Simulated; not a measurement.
# Calculations on BH3ClF

Part 1: Relaxation

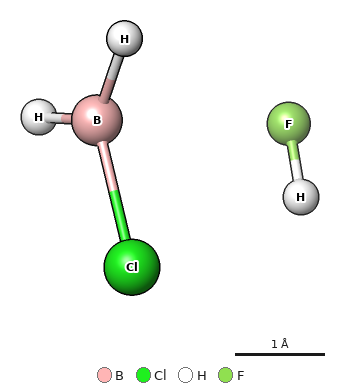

This is the input geometry for a relaxation of BH₃ClF. A ball-and-stick model, seen at a tilt.

The run was meant to prepare an end point of a later path (reaction) calculation, from a guessed geometry; whether the relaxed structure still is that end point isn't judged here.

The calculation used RKS B3LYP-D4/6-31G*.

Input
```yaml
crystal:
  periodic: [false, false, false]
  atoms:
    - { symbol: B, position_ang: [-0.00416, 0.271681, 0.063763] }
    - { symbol: Cl, position_ang: [-0.01684, 0.629074, 1.858572] }
    - { symbol: H, position_ang: [1.054129, 0.271353, -0.465952] }
    - { symbol: H, position_ang: [-1.058293, 0.195261, -0.468513] }
    - { symbol: F, position_ang: [0.060011, -2.183801, 0.599968] }
    - { symbol: H, position_ang: [0.085452, -1.912768, 1.492863] }
basis:
  gaussian: { orbitals: "6-31G*" }
hamiltonian:
  xc: b3lyp
  dispersion: d4
relax:
  f_tol: 0.03
  max_steps: 50
output:
  orbitals: {}
```

Launched with:
```bash
dft run input.yaml --threads 1 --pin off --max-ram 2048MiB --backend cpu --events-out ev --progress --plain --runs-dir out
```

What does the optimiser find from here?

After 5 accepted moves (6 points after the start) the energy has fallen by 0.077 eV. Largest force component: 0.94 eV/Å at the start, 0.016 eV/Å at the end. The line search rejected the trial step at point 2 of the run, counted from 0. The largest move after the best rigid fit is that of F5, 0.31 Å. Largest moves by element: F 0.31 Å, B 0.17 Å, H 0.11 Å, Cl 0.01 Å. Some distances before and after: B1–F5 2.514 → 2.033 Å, B1–Cl2 1.830 → 1.805 Å, F5–H6 0.933 → 0.945 Å. Bond angles that change, for instance: H3–B1–H4 126.5° → 124.2°.

History of the run:

```json
{"step": "0", "E − E(0), eV": "0.0000", "largest force component, eV/Å": "0.9424", "note": ""}
{"step": "1", "E − E(0), eV": "-0.0468", "largest force component, eV/Å": "0.6203", "note": ""}
{"step": "2", "E − E(0), eV": "-0.0390", "largest force component, eV/Å": "0.5734", "note": "rejected"}
{"step": "3", "E − E(0), eV": "-0.0700", "largest force component, eV/Å": "0.2654", "note": ""}
{"step": "4", "E − E(0), eV": "-0.0731", "largest force component, eV/Å": "0.1947", "note": ""}
{"step": "5", "E − E(0), eV": "-0.0764", "largest force component, eV/Å": "0.0404", "note": ""}
{"step": "6", "E − E(0), eV": "-0.0770", "largest force component, eV/Å": "0.0165", "note": ""}
```

The structure at the end:

```xyz
6

B     0.0010    0.1113    0.1309
Cl   -0.0135    0.6347    1.8586
H     1.0474    0.1694   -0.4264
H    -1.0495    0.0960   -0.4213
F     0.0699   -1.8874    0.4971
H     0.0650   -1.8533    1.4416
```

After the run, drawn alike:

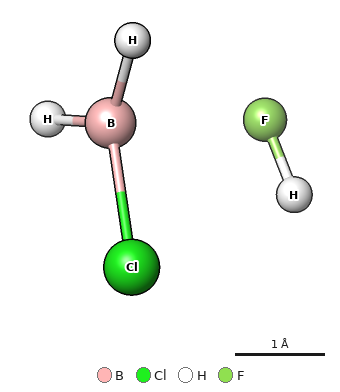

Limits of the set-up: the start holds two separate molecules, 2.5 Å apart at their closest, whose relative position is a soft coordinate.

Part 2: Relaxation

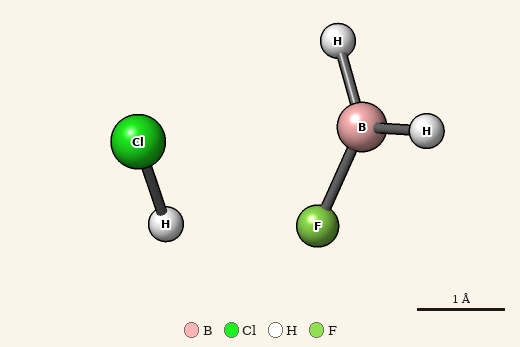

Starting structure of BH₃ClF. A ball-and-stick model, seen at a tilt.

The run was meant to prepare an end point of a later path (reaction) calculation, from a guessed geometry; whether the relaxed structure still is that end point isn't judged here.

Level of theory: RKS B3LYP-D4/6-31G* in the program.

Input file:
```yaml
crystal:
  periodic: [false, false, false]
  atoms:
    - { symbol: B, position_ang: [0.016399, -0.359728, -0.415921] }
    - { symbol: Cl, position_ang: [0.012612, 0.082556, 2.615109] }
    - { symbol: H, position_ang: [1.059089, 0.177012, -0.63117] }
    - { symbol: H, position_ang: [-1.050379, 0.130263, -0.625255] }
    - { symbol: F, position_ang: [0.045077, -1.611235, 0.032871] }
    - { symbol: H, position_ang: [0.037501, -1.148069, 2.105067] }
basis:
  gaussian: { orbitals: "6-31G*" }
hamiltonian:
  xc: b3lyp
  dispersion: d4
relax:
  f_tol: 0.03
  max_steps: 50
```

Launched with:
```bash
dft run input.yaml --threads 1 --pin off --max-ram 2048MiB --backend cpu --events-out ev --progress --plain --runs-dir out
```

**Predict the outcome.**

After 17 accepted moves (21 points after the start) the energy has fallen by 1.70 kcal/mol. The largest force component goes from 1.1 to 0.019 eV/Å. The line search rejected the trial steps at points 2, 11, 14, 20 of the run, counted from 0. The forces were under the threshold at step 5 (counted from 0), but the run went on from there. Cl2 moves most after the best rigid fit: 1.14 Å. By element the largest moves are Cl 1.14 Å, H 0.62 Å, F 0.62 Å, B 0.36 Å. Among the contacts that change: Cl2–H6 1.332 → 1.291 Å. Cost: 37 s on 1 thread of Arm Neoverse V1 (shared host), peak memory 0.12 GiB.

The structure at the end:

```xyz
6

B     0.0164   -0.3073   -0.7673
Cl    0.0205   -0.4993    3.5980
H     1.0649    0.0215   -1.2327
H    -1.0538   -0.0124   -1.2049
F     0.0433   -1.0668    0.3277
H     0.0290   -0.8649    2.3599
```

After the run, drawn alike:

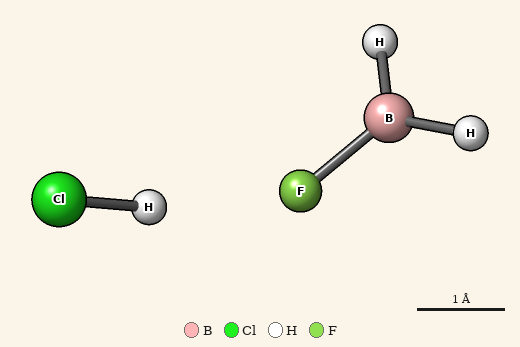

Part 3: Path

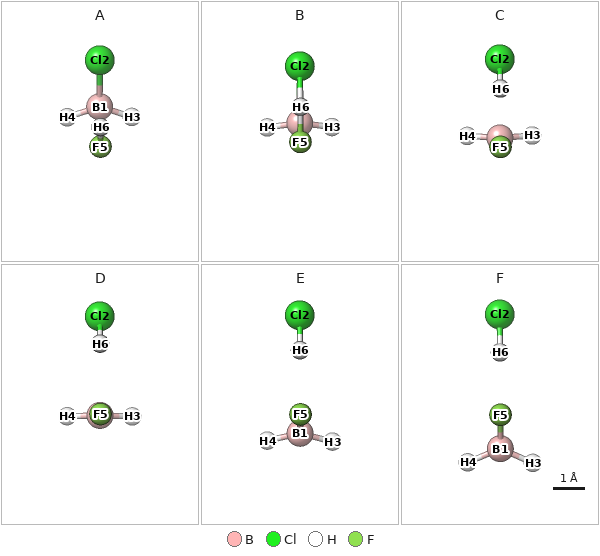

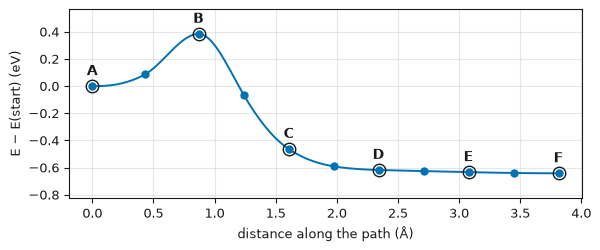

NEB run on BH3ClF. Images are numbered from 0 (start) to 10 (end). Frames A to F are images 0, 2, 4, 6, 8, 10. A ball-and-stick model, seen from a free direction.

Theory: RKS B3LYP-D4/6-31G*. Run with 9 movable images; climbing image; force threshold 0.05 eV/Å; iteration limit 60; starting path through a guess of the saddle point.

Read off the barrier and say what moves.

Breaking: B1–Cl2 (1.81 → 2.06 at the top → 4.37 Å), F5–H6 (0.95 → 1.19 at the top → 2.04 Å). Forming: B1–F5 (2.03 → 1.54 at the top → 1.33 Å), Cl2–H6 (2.52 → 1.56 at the top → 1.29 Å). The highest point, image 2, lies 0.38 eV above the start and 1.03 eV above the end; the end is at −0.64 eV relative to the start. The band converged in 16 iterations. The largest component of the band force went from 4.5 to 0.032 eV/Å. The climbing image converged on the top of the path. Its vibrational analysis gives one imaginary mode (941i cm⁻¹), as a transition state must have.

Cost: 3.8 min on 1 thread of Arm Neoverse V1, with other jobs on the host, peak memory 0.1 GiB.
